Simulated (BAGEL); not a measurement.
**PBE0/def2-SVPD (density fitting with qzvpp-jkfit) run of CH5NSi (SMILES C[Si]N)**

Aim: the energy change on altering one bond length of CH5NSi at PBE0/def2-SVPD (density fitting with qzvpp-jkfit), from 2 runs. 

Program for the calculation: BAGEL 1.2.2.

## 1. The structure to begin with

CH5NSi: 8 atoms, total charge 0, spin state singlet. As SMILES, `C[Si]N`. Geometry: relaxed at PBE0-D4/def2-TZVP. This is one conformer, not always the lowest.

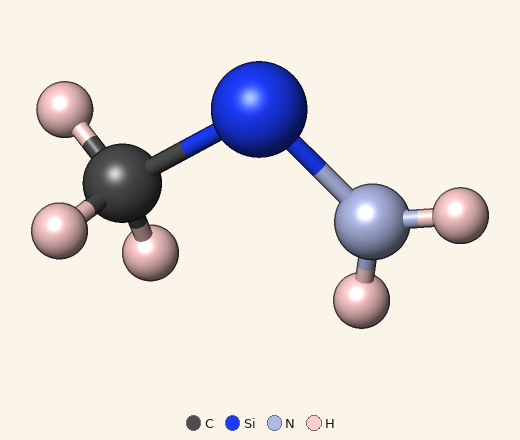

The structure, seen from a chosen angle (carbon dark grey, silicon blue, nitrogen light blue, hydrogen pink).

## 2. A single-point energy at PBE0/def2-SVPD (density fitting with qzvpp-jkfit)

Contents of dft.json:

```json
{ "bagel": [

{
  "title": "molecule",
  "basis": "def2-svpd.json",
  "df_basis": "qzvpp-jkfit",
  "angstrom": true,
  "geometry": [
    { "atom": "C", "xyz": [      -0.660000,       0.824700,      -0.552100 ] },
    { "atom": "Si", "xyz": [       0.963800,       0.653800,       0.427700 ] },
    { "atom": "N", "xyz": [       0.932200,      -1.034400,       0.690700 ] },
    { "atom": "H", "xyz": [      -1.026400,      -0.101800,      -1.004300 ] },
    { "atom": "H", "xyz": [      -0.562500,       1.583400,      -1.334100 ] },
    { "atom": "H", "xyz": [      -1.431400,       1.195000,       0.135900 ] },
    { "atom": "H", "xyz": [       1.651200,      -1.501900,       1.220100 ] },
    { "atom": "H", "xyz": [       0.225200,      -1.675700,       0.360300 ] }
  ]
},

{
  "title": "ks",
  "xc_func": "pbe0"
},

{
  "title": "print",
  "file": "orbitals.molden",
  "orbitals": true
}

]}
```

The basis set def2-SVPD is read from a file made from the Basis Set Exchange's data (not shown).

Launch:

```console
$ BAGEL_NUM_THREADS=1 BAGEL dft.json > dft.out
```

The program printed:

```text
* using 1 threads per process

  ===============================================================
  ===============================================================

  *** Geometry ***

  { "atom" : "C", "xyz" : [     -1.247219,      1.558457,     -1.043318 ] },
  { "atom" : "Si", "xyz" : [      1.821318,      1.235503,      0.808236 ] },
  { "atom" : "N", "xyz" : [      1.761603,     -1.954733,      1.305234 ] },
  { "atom" : "H", "xyz" : [     -1.939615,     -0.192374,     -1.897852 ] },
  { "atom" : "H", "xyz" : [     -1.062971,      2.992192,     -2.521084 ] },
  { "atom" : "H", "xyz" : [     -2.704954,      2.258223,      0.256814 ] },
  { "atom" : "H", "xyz" : [      3.120316,     -2.838180,      2.305655 ] },
  { "atom" : "H", "xyz" : [      0.425566,     -3.166614,      0.680868 ] },

  Number of auxiliary basis functions:      370

  Since a DF basis is specified, we compute 2- and 3-index integrals:
    o Being stored without compression. Storage requirement is 0.032 GB

  Number of basis functions:      104
  Number of electrons      :       32

    * METHOD: MOLECULE                             0.14

  *** Kohn-Sham DFT ***

    * Removing 13380 points whose weight is below 1.00e-10
    * Grid points: 105868

  === Nuclear Repulsion ===
   100.3690905671

       - DIIS with orbital gradients will be used.

  === KS iteration (pbe0 / def2-svpd.json) ===
      0       -361.04255336          0.09004773           0.36
      1       -348.71819704          0.13424099           0.37
      2       -346.28234086          0.17069453           0.35
      3       -372.78574281          0.09905764           0.35
      4       -382.78010719          0.05513769           0.33
      5       -383.47253988          0.05624460           0.34
      6       -384.93683336          0.00731083           0.35
      7       -384.95902561          0.00363137           0.33
      8       -384.96389950          0.00085540           0.36
      9       -384.96420120          0.00013365           0.34
     10       -384.96420826          0.00003916           0.36
     11       -384.96420865          0.00002218           0.34
     12       -384.96420885          0.00000712           0.36
     13       -384.96420887          0.00000105           0.34
     14       -384.96420887          0.00000083           0.35
     15       -384.96420887          0.00000017           0.33
     16       -384.96420887          0.00000003           0.35
     17       -384.96420887          0.00000001           0.33
     18       -384.96420887          0.00000000           0.35
    * SCF iteration converged.

    * Permanent dipole moment:
           (    0.343340,     0.718933,     0.074355) a.u.

    * METHOD: KS                                   7.07

    * METHOD: PRINT                                0.02

  ===============================================================
```

Run time: 7.5 s. Hardware: 1 thread of Arm Neoverse V2, shared host; peak memory 0.49 GiB.

## 3. The distorted shape at the same level

Contents of input.json:

```json
{ "bagel": [

{
  "title": "molecule",
  "basis": "def2-svpd.json",
  "df_basis": "qzvpp-jkfit",
  "angstrom": "true",
  "geometry": [
    { "atom": "C", "xyz": [      -0.689251,       0.597085,      -0.317495 ] },
    { "atom": "Si", "xyz": [       0.934549,       0.426185,       0.662305 ] },
    { "atom": "N", "xyz": [       0.902949,      -1.262015,       0.925305 ] },
    { "atom": "H", "xyz": [      -1.055651,      -0.329415,      -0.769695 ] },
    { "atom": "H", "xyz": [      -0.562500,       1.583400,      -1.334100 ] },
    { "atom": "H", "xyz": [      -1.460651,       0.967385,       0.370505 ] },
    { "atom": "H", "xyz": [       1.621949,      -1.729515,       1.454705 ] },
    { "atom": "H", "xyz": [       0.195949,      -1.903315,       0.594905 ] }
  ]
},

{
  "title": "ks",
  "xc_func": "pbe0"
},

{
  "title": "print",
  "file": "orbitals.molden",
  "orbitals": "true"
}

]}
```

The basis set def2-SVPD is read from a file made from the Basis Set Exchange's data (not shown).

Launch:

```console
$ BAGEL_NUM_THREADS=1 BAGEL input.json > input.out
```

The program printed:

```text
* using 1 threads per process

  ===============================================================
  ===============================================================

  *** Geometry ***

  { "atom" : "C", "xyz" : [     -1.302496,      1.128327,     -0.599979 ] },
  { "atom" : "Si", "xyz" : [      1.766042,      0.805373,      1.251575 ] },
  { "atom" : "N", "xyz" : [      1.706326,     -2.384863,      1.748573 ] },
  { "atom" : "H", "xyz" : [     -1.994891,     -0.622504,     -1.454513 ] },
  { "atom" : "H", "xyz" : [     -1.062971,      2.992192,     -2.521084 ] },
  { "atom" : "H", "xyz" : [     -2.760230,      1.828093,      0.700153 ] },
  { "atom" : "H", "xyz" : [      3.065039,     -3.268310,      2.748994 ] },
  { "atom" : "H", "xyz" : [      0.370290,     -3.596744,      1.124208 ] },

  Number of auxiliary basis functions:      370

  Since a DF basis is specified, we compute 2- and 3-index integrals:
    o Being stored without compression. Storage requirement is 0.032 GB

  Number of basis functions:      104
  Number of electrons      :       32

    * METHOD: MOLECULE                             0.14

  *** Kohn-Sham DFT ***

    * Removing 12970 points whose weight is below 1.00e-10
    * Grid points: 106278

  === Nuclear Repulsion ===
    99.2685130873

       - DIIS with orbital gradients will be used.

  === KS iteration (pbe0 / def2-svpd.json) ===
      0       -361.33203654          0.08917819           0.35
      1       -349.71669462          0.12624097           0.37
      2       -346.85635519          0.17114869           0.34
      3       -371.76935212          0.10275986           0.35
      4       -383.18746373          0.05389857           0.33
      5       -384.14287462          0.04147448           0.35
      6       -384.86000438          0.01259841           0.33
      7       -384.92293828          0.00315260           0.34
      8       -384.92741813          0.00129886           0.35
      9       -384.92812193          0.00030540           0.36
     10       -384.92817161          0.00005824           0.35
     11       -384.92817304          0.00001475           0.36
     12       -384.92817312          0.00000296           0.35
     13       -384.92817313          0.00000182           0.35
     14       -384.92817313          0.00000122           0.34
     15       -384.92817313          0.00000020           0.33
     16       -384.92817313          0.00000006           0.35
     17       -384.92817313          0.00000002           0.33
     18       -384.92817313          0.00000000           0.35
    * SCF iteration converged.

    * Permanent dipole moment:
           (    0.337516,     0.779417,     0.019405) a.u.

    * METHOD: KS                                   7.07

    * METHOD: PRINT                                0.02

  ===============================================================
```

Wall time 7.5 s (1 thread of Arm Neoverse V2, shared host); peak memory 0.49 GiB.

## 4. What came out

Level: PBE0/def2-SVPD (density fitting with qzvpp-jkfit).

| quantity | value |
| --- | --- |
| first shape: total energy | -384.96421 Eh |
| first shape: dipole moment | 2.03 D |
| first shape: HOMO energy | -6.05 eV |
| first shape: LUMO energy | -1.10 eV |
| first shape: HOMO–LUMO gap | 4.95 eV |
| distorted shape: total energy | -384.92817 Eh |
| distorted shape: dipole moment | 2.16 D |
| distorted shape: HOMO energy | -6.09 eV |
| distorted shape: LUMO energy | -1.14 eV |
| distorted shape: HOMO–LUMO gap | 4.95 eV |
| energy change with the C1–H5 bond stretched from 1.094 to 1.422 Å | 0.981 eV |

With the C1–H5 bond stretched from 1.094 to 1.422 Å the energy rises by 0.98 eV (94.6 kJ/mol). The first shape isn't relaxed at this level, so the change isn't measured from a minimum.
